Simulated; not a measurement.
# TaCr2 in the C11b ordering: a Bloch–Grüneisen fit of the computed resistivity

Wanted: a compact model of ρ(T) for TaCr2 in the C11b ordering and a check of it.

The resistivities were computed with an electronic-structure code (DFT PBE, scalar-relativistic, plane waves, PAW) from the linearised Boltzmann equation with harmonic phonons, on q 3×3×3, k 9×9×9, scattering 16×16×16; the fit below is done by hand on them.

The structure was built from a prototype and need not be the compound's stable phase.

### Step 1. Computed resistivities

Symmetry: I4/mmm, No. 139, tetragonal system. Conventional cell: a = 3.009 Å, b = 3.009 Å, c = 9.157 Å, α = 90.00°, β = 90.00°, γ = 90.00°. Ta on site a has 10 Cr at 2.67 to 2.96 Å as nearest neighbours. Around Cr on site e lie 4 Cr at 2.52 Å and 5 Ta at 2.67 to 2.96 Å.

This is the relaxed cell of the run, from steps not shown here.

The mean resistivity of the three axes from 50 to 800 K, with one row held back; the colder rows stay outside the fit and test it at the end:

| T (K) | ρ (μΩ cm) |
| --- | --- |
| 50 | 0.2142 |
| 77 | 0.7395 |
| 100 | ? |
| 150 | 3.053 |
| 200 | 4.751 |
| 300 | 8.005 |
| 400 | 11.14 |
| 600 | 17.38 |
| 800 | 23.80 |

The resistivity is not converged: the component that moves most changes by 11 % between the two finest meshes at 300 K. No spin–orbit coupling, which matters for Ta. The structure is a hand-built model.

### Step 2. Model and fit

Bloch and Grüneisen's form is ρ(T) = A (T/Θ)⁵ J₅(Θ/T), with J₅(z) the integral of x⁵/((eˣ − 1)(1 − e⁻ˣ)) from 0 to z. It goes as T⁵ far below Θ and as A T/(4Θ) far above. For a trial Θ the best A is the geometric mean of ρ/[(T/Θ)⁵ J₅] over the rows, and the scatter of that ratio measures the fit:

| Θ (K) | A (μΩ cm) | scatter (%) |
| --- | --- | --- |
| 214 | 18.93 | 36.6 |
| 284 | 28.34 | 19.7 |
| 320 | 34.18 | 10.9 |
| 356 | 40.82 | 4.9 |
| 392 | 48.36 | 10.6 |
| 444 | 61.01 | 23.4 |
| 534 | 88.63 | 45.5 |

The scatter is least at Θ = 356 K, with A = 40.82 μΩ cm (4.9 % r.m.s.).

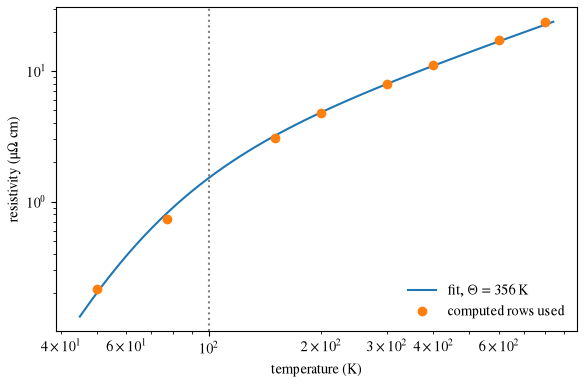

The fit through the rows used; the dotted line marks the temperature held back.

### Step 3. The row held back

At T = 100 K, Θ/T = 3.560, J₅ = 21.39 and (T/Θ)⁵ = 0.001749, so the fit gives 1.527 μΩ cm. The computed value is 1.388 μΩ cm: the fit is off by +10.01 %. Outside its range, at 20 K, it gives 0.00284 against 0.00588 μΩ cm computed, 0.48 times that; at that temperature the run's own test moves by 15 % between meshes in the component that moves most. Among the rows used, the largest miss is +10.4 %, at 77 K.

### Step 4. What the two numbers mean

Θ = 356 K is 1.38 times ħω_log/k_B (258 K) and 0.72 of the highest phonon frequency (492 K). The high-temperature slope of the fit, A/(4Θ), is 0.0287 μΩ cm/K. The same slope from the run's transport coupling and plasma energy, 2π k_B λ_tr/(ħ ε₀ ω_p²) with λ_tr = 0.217, 0.217, 0.213 (xx, yy, zz) and ħω_p = 5.81, 5.81, 4.78 (xx, yy, zz) eV, is 0.0298 μΩ cm/K in the mean of the axes, +3.9 % from it. For comparison, the computed rows rise by 0.0321 μΩ cm/K between the two hottest.

### Step 5. What came out

```json
{"Θ": "356 K", "A": "40.82 μΩ cm", "scatter of the fit": "4.9 %", "held-back row at 100 K, fit against computed": "1.527 against 1.388 μΩ cm"}
```

**Reading.** Two numbers, Θ = 356 K and A = 40.8 μΩ cm, hold the computed ρ(T) from 50 to 800 K within 4.95 % r.m.s. and predict the held-back row within 10.01 %. At 20 K, outside the rows fitted, it gives 0.48 times the computed value. The misses are not random: the largest is +10.4 %, at 77 K. By the run's own test the resistivity at 300 K moves by 11 % between its two finest scattering meshes, in the component that moves most. The mean hides an anisotropy: at 300 K the components are 6.96, 6.96, 10.1 (xx, yy, zz) μΩ cm. Spin–orbit coupling is left out. The fit describes the calculation: impurities, thermal expansion, changes of phase and anharmonicity are in neither.

Measured cost: 14 min on 4 threads of Arm Neoverse V2, shared host (DFPT phonons and electron-phonon coupling, PBE, TaCr2, 3 atoms, k-mesh 9×9×9, cutoff 420 eV, q-mesh 3×3×3, dense mesh 16×16×16).

[Logs are printed without paths, hosts, clocks, repeated set-up lines and the standing remarks that a program may print on its own settings, such as how far it seeks lower states.]

[Hosts, paths, dates, database ids (printed as entryN), source tags and the programs' standing remarks are cut or masked in the printed files.]
